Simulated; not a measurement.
# C2H3AlO: molecular dynamics

The plan is to follow the molecule's vibrations and see whether its bonds hold. The start is relaxed first. Runs: 150 steps of 0.5 fs under a Langevin thermostat at 400 K; 150 steps of 0.5 fs under a Langevin thermostat at 200 K. SMILES of the start: O=[C]1[CH2][AlH]1.

Method: RKS PBE/6-31G*.

### 1 The structure to begin with

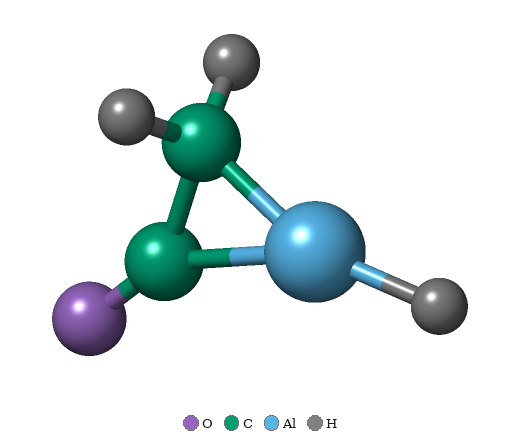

Start, viewed from a free direction; oxygen purple, carbon teal, aluminium blue, hydrogen grey.

As a file:

```xyz
7

O    -0.4839   -2.0891    0.9681
C    -0.2637   -0.9740    0.4441
C     0.4628    0.3504    0.4477
Al   -0.4007    0.4117   -1.0769
H     1.5920    0.1991    0.3316
H     0.1575    1.0303    1.2809
H    -1.0028    1.0035   -2.4412
```

### 2 Relaxing the start

File input.yaml:

```yaml
crystal:
  periodic: [false, false, false]
  atoms:
    - { symbol: O, position_ang: [-0.4839, -2.0891, 0.9681] }
    - { symbol: C, position_ang: [-0.2637, -0.974, 0.4441] }
    - { symbol: C, position_ang: [0.4628, 0.3504, 0.4477] }
    - { symbol: Al, position_ang: [-0.4007, 0.4117, -1.0769] }
    - { symbol: H, position_ang: [1.592, 0.1991, 0.3316] }
    - { symbol: H, position_ang: [0.1575, 1.0303, 1.2809] }
    - { symbol: H, position_ang: [-1.0028, 1.0035, -2.4412] }
basis:
  gaussian: { orbitals: "6-31G*" }
hamiltonian:
  xc: pbe
relax:
  f_tol: 0.02
  max_steps: 40
scf:
  lower_state_search: "off"
```

On the command line:

```console
> dft run input.yaml --threads 1 --pin off --max-ram 2048MiB --backend cpu --events-out ev --progress --plain --runs-dir out
```

What it wrote, shortened:

```text
Warning: RAYON_NUM_THREADS=1 ignored (pool sized by the plan → 1); use --threads N
[...]
Functional definition: PBE
[...]
797 factors; their error is unknown
[...]
mean field -10754.05547761 eV, -395.2042494415 hartree, gradient 3.6e-6 eV, S^2 0.000000; 0 other end points of the search recorded, 0 dependent functions left out
[...]
reference -10754.05551673 eV, -395.2042508792 hartree; 18, 18 occupied and 52, 52 virtual orbitals, 797 factors
relax step   1: F+E_penalty+E_count = -10754.05547761 eV  Δ(F+E_penalty+E_count) = +0.000e0 eV  max|allowed force component| = 4.726e0 eV/Å  Δτ_max = 0.0000 Å  (19 SCF iters, accepted)
[...]
relax step   4: F+E_penalty+E_count = -10755.19965854 eV  Δ(F+E_penalty+E_count) = -1.525e-2 eV  max|allowed force component| = 1.811e-1 eV/Å  Δτ_max = 0.0301 Å  (22 SCF iters, accepted)
[...]
relax step   7: F+E_penalty+E_count = -10755.26410323 eV  Δ(F+E_penalty+E_count) = -4.857e-2 eV  max|allowed force component| = 5.755e-1 eV/Å  Δτ_max = 0.0978 Å  (28 SCF iters, accepted)
[...]
relax step  10: F+E_penalty+E_count = -10755.40535352 eV  Δ(F+E_penalty+E_count) = -4.293e-2 eV  max|allowed force component| = 6.016e-1 eV/Å  Δτ_max = 0.1647 Å  (22 SCF iters, accepted)
[...]
relax step  13: F+E_penalty+E_count = -10755.43798469 eV  Δ(F+E_penalty+E_count) = +5.935e-3 eV  max|allowed force component| = 4.258e-1 eV/Å  Δτ_max = 0.0437 Å  (22 SCF iters, rejected (line search))
[...]
relax step  14: F+E_penalty+E_count = -10755.44740076 eV  Δ(F+E_penalty+E_count) = -3.481e-3 eV  max|allowed force component| = 3.251e-2 eV/Å  Δτ_max = 0.0211 Å  (22 SCF iters, accepted)
[...]
relax step  15: F+E_penalty+E_count = -10755.44771383 eV  Δ(F+E_penalty+E_count) = -3.131e-4 eV  max|allowed force component| = 1.695e-2 eV/Å  Δτ_max = 0.0134 Å  (23 SCF iters, accepted)
Total energy: -10755.44775195 eV, -395.2554145800 hartree
Atom 0 at    -0.617647    -1.876069     1.108517 Å, force    -0.003337    -0.007065     0.012140 eV/Å
Atom 1 at    -0.096554    -1.042898     0.402319 Å, force    -0.001498     0.010638    -0.011711 eV/Å
Atom 2 at     0.365488     0.321434     0.568384 Å, force     0.000693    -0.016948     0.011030 eV/Å
Atom 3 at    -0.430021     0.036064    -1.314670 Å, force    -0.001047    -0.006899    -0.006904 eV/Å
Atom 4 at     1.317732     0.481301     0.012084 Å, force     0.009336     0.008824    -0.004547 eV/Å
Atom 5 at     0.355254     0.818046     1.553280 Å, force    -0.002091     0.005167     0.003841 eV/Å
Atom 6 at    -0.833052     1.194022    -2.375615 Å, force    -0.002055     0.006283    -0.003850 eV/Å
Dipole moment:     0.160537     0.435929    -0.256511 e Å
Checks for a lower state left out: stability, starts, cluster_reference, orbital_swaps, neighbouring_geometries, increment
```

Run time: 11 s. Hardware: 1 thread of an x86-64 CPU, shared host; peak memory 0.13 GiB.

The steps of the relaxation:

```csv
step,energy from step 1 (eV),largest force component (eV/Å)
1,0.0000,4.7264
2,-0.9065,2.1630
3,-1.1289,0.4534
4,-1.1442,0.1811
5,-1.1601,0.3214
6x,-1.1175,2.3140
7,-1.2086,0.5755
8,-1.2474,1.0252
9,-1.3069,1.2202
10,-1.3499,0.6016
11,-1.3742,0.5449
12,-1.3884,0.1901
13x,-1.3825,0.4259
14,-1.3919,0.0325
15,-1.3922,0.0169
```

Step 1 is the start. 2 steps were tried and not accepted (marked x).

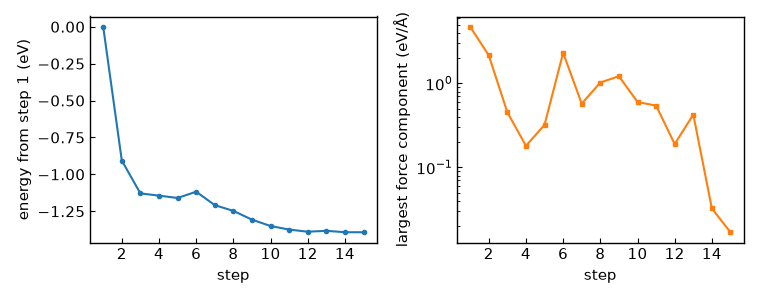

Energy and largest force along the relaxation.

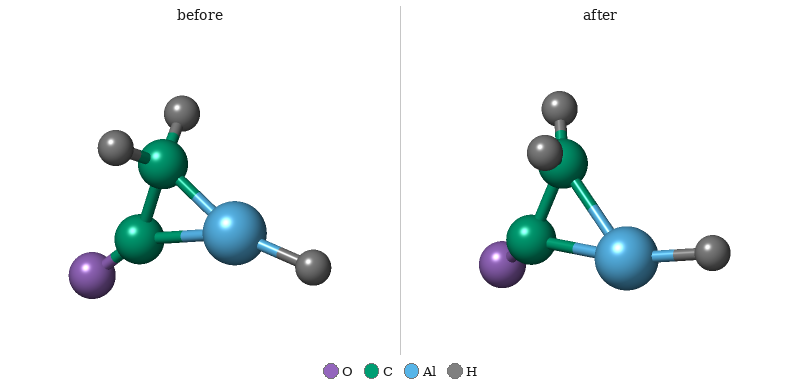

Before and after, at one scale.

After: Bond lengths: O1–C2 1.210 Å, C2–C3 1.450 Å, C2–Al4 2.055 Å, C3–Al4 2.064 Å, C3–H5 1.114 Å, C3–H6 1.103 Å, Al4–H7 1.621 Å. Angles: O1–C2–C3 135.9°, O1–C2–Al4 141.2°, C3–C2–Al4 69.7°, C2–C3–Al4 69.1°, C2–C3–H5 110.5°, C2–C3–H6 121.5°, Al4–C3–H5 83.9°, Al4–C3–H6 150.8°, H5–C3–H6 112.9°, C2–Al4–C3 41.2°, C2–Al4–H7 164.2°, C3–Al4–H7 126.4°.

### 3 Run 1

150 steps of 0.5 fs under a Langevin thermostat at 400 K, from the relaxed start.

File input.yaml:

```yaml
crystal:
  periodic: [false, false, false]
  atoms:
    - { symbol: O, position_ang: [-0.617647, -1.876069, 1.108517] }
    - { symbol: C, position_ang: [-0.096554, -1.042898, 0.402319] }
    - { symbol: C, position_ang: [0.365488, 0.321434, 0.568384] }
    - { symbol: Al, position_ang: [-0.430021, 0.036064, -1.31467] }
    - { symbol: H, position_ang: [1.317732, 0.481301, 0.012084] }
    - { symbol: H, position_ang: [0.355254, 0.818046, 1.55328] }
    - { symbol: H, position_ang: [-0.833052, 1.194022, -2.375615] }
basis:
  gaussian: { orbitals: "6-31G*" }
hamiltonian:
  xc: pbe
md:
  timestep: 0.5
  n_steps: 150
  ensemble: nvt_langevin
  temperature: 400.0
  initial_velocities: maxwell_boltzmann
  seed: 913949
  friction: 0.01
scf:
  lower_state_search: "off"
```

On the command line:

```console
> dft run input.yaml --threads 1 --pin off --max-ram 2048MiB --backend cpu --events-out ev --progress --plain --runs-dir out
```

What it wrote, shortened:

```text
Warning: RAYON_NUM_THREADS=1 ignored (pool sized by the plan → 1); use --threads N
[...]
[... 1 set-up line as earlier in the session ...]
[...]
797 factors; their error is unknown
[...]
mean field -10755.44770761 eV, -395.2554129502 hartree, gradient 2.0e-6 eV, S^2 0.000000; 0 other end points of the search recorded, 0 dependent functions left out
[...]
reference -10755.44774540 eV, -395.2554143390 hartree; 18, 18 occupied and 52, 52 virtual orbitals, 797 factors
md step     0: t =     0.00 fs  T =   342.9 K  F+E_penalty+E_count = -10755.44770761 eV  E_kin = 0.310224 eV  (19 SCF iters)
[...]
md step    18: t =     9.00 fs  T =   175.6 K  F+E_penalty+E_count = -10755.26102556 eV  E_kin = 0.158861 eV  (23 SCF iters)
[...]
md step    36: t =    18.00 fs  T =   267.2 K  F+E_penalty+E_count = -10755.34343168 eV  E_kin = 0.241735 eV  (24 SCF iters)
[...]
md step    54: t =    27.00 fs  T =   191.4 K  F+E_penalty+E_count = -10755.31134419 eV  E_kin = 0.173169 eV  (24 SCF iters)
[...]
md step    72: t =    36.00 fs  T =   200.5 K  F+E_penalty+E_count = -10755.34928654 eV  E_kin = 0.181408 eV  (24 SCF iters)
md step    73: t =    36.50 fs  T =   211.6 K  F+E_penalty+E_count = -10755.35591752 eV  E_kin = 0.191494 eV  (24 SCF iters)
md step    74: t =    37.00 fs  T =   223.8 K  F+E_penalty+E_count = -10755.36187755 eV  E_kin = 0.202469 eV  (24 SCF iters)
```

### 4 More of the same log: dynamics from the start

The log, continued, shortened:

```text
md step    75: t =    37.50 fs  T =   206.6 K  F+E_penalty+E_count = -10755.36550203 eV  E_kin = 0.186946 eV  (24 SCF iters)
[...]
md step    94: t =    47.00 fs  T =   267.6 K  F+E_penalty+E_count = -10755.34930773 eV  E_kin = 0.242165 eV  (24 SCF iters)
[...]
md step   113: t =    56.50 fs  T =   204.4 K  F+E_penalty+E_count = -10755.26156197 eV  E_kin = 0.184982 eV  (23 SCF iters)
[...]
md step   132: t =    66.00 fs  T =   152.8 K  F+E_penalty+E_count = -10755.28702216 eV  E_kin = 0.138297 eV  (24 SCF iters)
[...]
md step   149: t =    74.50 fs  T =   279.7 K  F+E_penalty+E_count = -10755.39297190 eV  E_kin = 0.253057 eV  (24 SCF iters)
[...]
md step   150: t =    75.00 fs  T =   302.4 K  F+E_penalty+E_count = -10755.39696664 eV  E_kin = 0.273578 eV  (24 SCF iters)
Total energy: -10755.39700468 eV, -395.2535496522 hartree
Atom 0 at    -0.652073    -1.779660     1.273696 Å, force     0.293729     0.177894    -0.344282 eV/Å
Atom 1 at    -0.069748    -1.025622     0.516076 Å, force    -0.080607     0.621151     0.422448 eV/Å
Atom 2 at     0.271794     0.408128     0.567379 Å, force     0.031633    -0.380255     0.065913 eV/Å
Atom 3 at    -0.311689    -0.169416    -1.330794 Å, force    -0.311621     0.071154     0.072621 eV/Å
Atom 4 at     1.236404     0.587322     0.044405 Å, force     0.180942    -0.136104    -0.042502 eV/Å
Atom 5 at     0.193532     1.052882     1.470235 Å, force    -0.242813    -0.283195    -0.174254 eV/Å
Atom 6 at    -1.115358     0.734833    -2.425427 Å, force     0.128737    -0.070645     0.000057 eV/Å
Dipole moment:     0.216104     0.406904    -0.326433 e Å
Checks for a lower state left out: stability, starts, cluster_reference, orbital_swaps, neighbouring_geometries, increment
```

It took 89 s on 1 thread of an x86-64 CPU, shared host; peak memory 0.1 GiB.

### 5 What the atoms did

The trajectory, every 11 steps (energies from step 0):

```csv
time (fs),T (K),potential energy change (meV/atom)
0.0,343,0.0
5.5,203,21.0
11.0,214,21.8
16.5,229,17.2
22.0,240,16.9
27.5,211,18.1
33.0,165,20.0
38.5,219,12.0
44.0,246,20.0
49.5,303,14.2
55.0,195,26.1
60.5,138,36.9
66.0,153,23.0
71.5,195,16.1
75.0,302,7.2
```

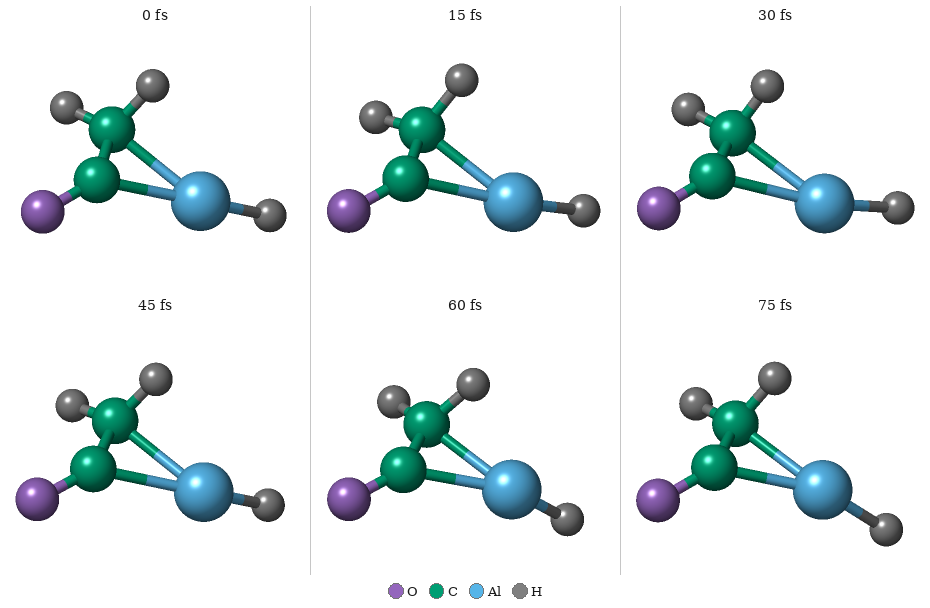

Six frames of the run, seen from a chosen angle. Sticks join atoms within a bonding distance in each frame.

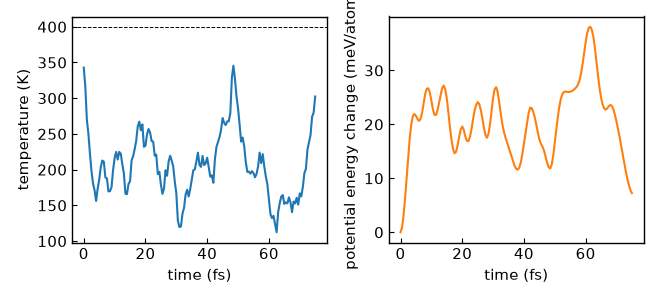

Time series of the run, each on its own scale. The dashed line is the set temperature.

(Part 1 of 2 ends here.)
